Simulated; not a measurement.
A series of calculations on BH$_{2}$ClF$_{2}$

## 1. Relaxation

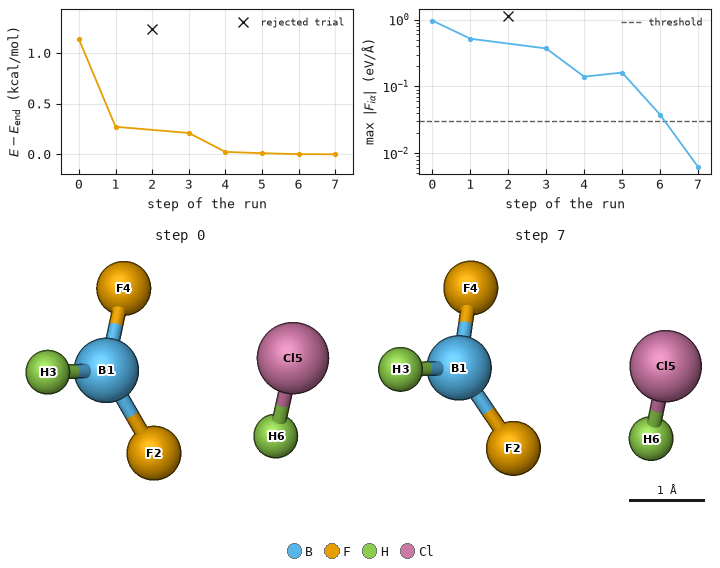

First and last geometry of a relaxation of BH2ClF2, with the history of the run. Style: ball-and-stick. Shown at a tilt.

The run was meant to prepare an end point of a later path (reaction) calculation, from a guessed geometry; whether the relaxed structure still is that end point isn't judged here.

These are results of an electronic-structure code, RKS r2SCAN/6-31G*, not measurements. Settings: no spin polarisation; force threshold 0.03 eV/Å; at most 50 steps.

What do the curves and the structures tell?

Answer. It converged. The atom that moves furthest after the best rigid fit is Cl5 (0.24 Å). By element the largest moves are Cl 0.24 Å, H 0.23 Å, F 0.21 Å, B 0.12 Å. Among the contacts that change: Cl5–H6 1.330 → 1.287 Å. After 6 accepted moves (7 points after the start) the energy has fallen by 1.14 kcal/mol. The largest force component goes from 0.96 to 0.0063 eV/Å. The line search rejected the trial step at point 2 of the run, counted from 0. Cost: 28 s on 1 thread of Arm Neoverse V1, on a shared host, peak memory 0.14 GiB.

| step | E − E(0), kcal/mol | largest force component, eV/Å | note |
| --- | --- | --- | --- |
| 0 | 0.00 | 0.9637 |  |
| 1 | -0.86 | 0.5174 |  |
| 2 | 0.10 | 1.1197 | rejected |
| 3 | -0.93 | 0.3698 |  |
| 4 | -1.11 | 0.1400 |  |
| 5 | -1.13 | 0.1614 |  |
| 6 | -1.13 | 0.0379 |  |
| 7 | -1.14 | 0.0063 |  |

## 2. Relaxation

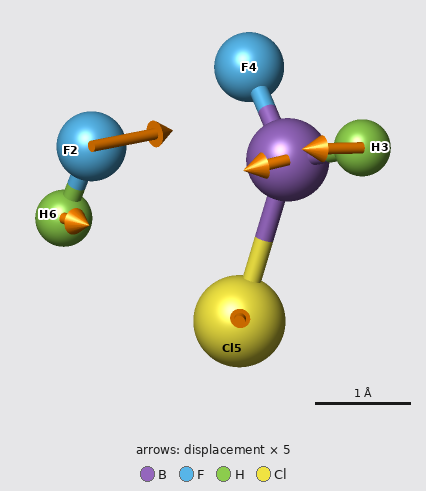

This is a relaxation of BH₂ClF₂. The starting structure is drawn; orange arrows show the displacements, magnified 5 times. The two geometries are superimposed by the best rigid fit.

The picture is a ball-and-stick view, seen from a free direction.

The run was meant to prepare an end point of a later path (reaction) calculation, from a guessed geometry; whether the relaxed structure still is that end point isn't judged here.

Computed with an electronic-structure code, RKS r2SCAN/6-31G*. (no spin polarisation; force threshold 0.03 eV/Å; at most 50 steps)

Question: Which element moves most?

Answer: Fluorine: up to 0.22 Å, against 0.14 Å for hydrogen.

Question: Describe the change and its energy.

Answer: After 6 accepted moves (7 points after the start) the energy has fallen by 1.30 kcal/mol. The largest force component goes from 0.86 to 0.017 eV/Å. The line search rejected the trial step at point 2 of the run, counted from 0. The atom that moves furthest after the best rigid fit is an F atom (0.22 Å). By element the largest moves are F 0.22 Å, H 0.14 Å, B 0.10 Å, Cl 0.05 Å. Some distances before and after: B–Cl 1.830 → 1.793 Å, F–H 0.931 → 0.941 Å, B–F 1.310 → 1.318 Å. Among the angles between lasting bonds that change: H–B–F 124.4° → 122.0°.

Limits of the set-up: the start holds two separate molecules, 2.5 Å apart at their closest, whose relative position is a soft coordinate and is computed without a dispersion correction.

## 3. Path

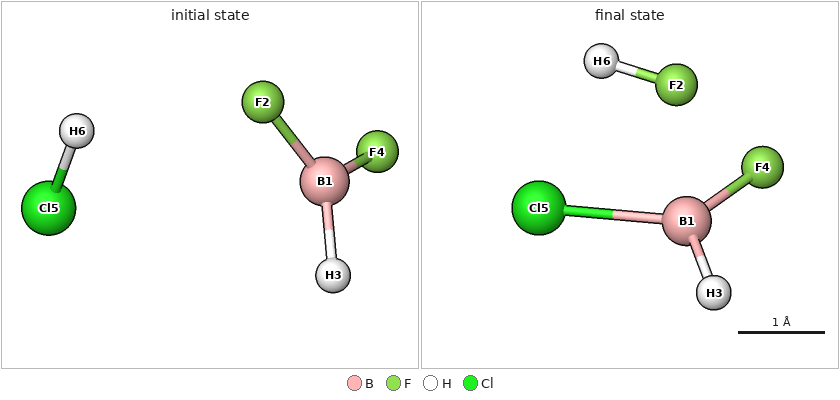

The two relaxed end points of a path for BH2ClF2, made up at the start of BHF2 and HCl. Style: ball-and-stick. Shown at a tilt.

Computed with RKS r2SCAN/6-31G*.

Set-up: 5 movable images; climbing image; force threshold 0.05 eV/Å; iteration limit 60.

Start:
```xyz
6

B    -0.0178    0.3627   -0.0930
F    -0.0490    0.4118    1.2360
H     1.0207    0.3299   -0.6745
F    -1.1681    0.3813   -0.7347
Cl    0.1497   -2.7966    1.0977
H     0.0892   -1.8039    1.9151
```

End:
```xyz
6

B     0.0362   -0.4528   -0.2858
F     0.0243    0.1116    1.8435
H     1.0405    0.1376   -0.5207
F    -1.1515    0.0598   -0.5401
Cl    0.1181   -2.2102    0.0595
H    -0.0429   -0.7607    2.1902
```

Predict the minimum-energy path and its barrier.

Answer. Forward barrier 106.9 kJ/mol, backward barrier 37.6 kJ/mol, with image 4 at the top; the reaction energy is +69.3 kJ/mol. Breaking: B1–F2 (1.33 → 1.56 at the top → 2.20 Å), Cl5–H6 (1.29 → 1.59 at the top → 2.58 Å). Forming: B1–Cl5 (3.38 → 2.06 at the top → 1.79 Å), F2–H6 (2.32 → 1.16 at the top → 0.94 Å). The band converged in 18 iterations. The largest component of the band force went from 6 to 0.027 eV/Å. The climbing image converged on the top of the path. Its vibrational analysis gives one imaginary mode (775i cm⁻¹), as a transition state must have.

Energies of the converged images:

```tsv
image	path (Å)	E (kJ/mol)
0	0.00	0.0
1	0.40	1.6
2	0.80	13.2
3	1.20	57.6
4	1.59	106.9
5	2.07	79.3
6	2.54	69.3
```

The geometry at the top of the path:

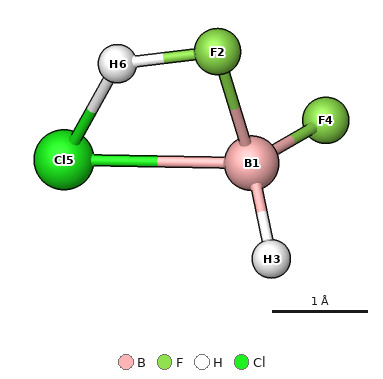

Limits of the set-up: the start holds two separate molecules, 2.3 Å apart at their closest, whose relative position is a soft coordinate and is computed without a dispersion correction.
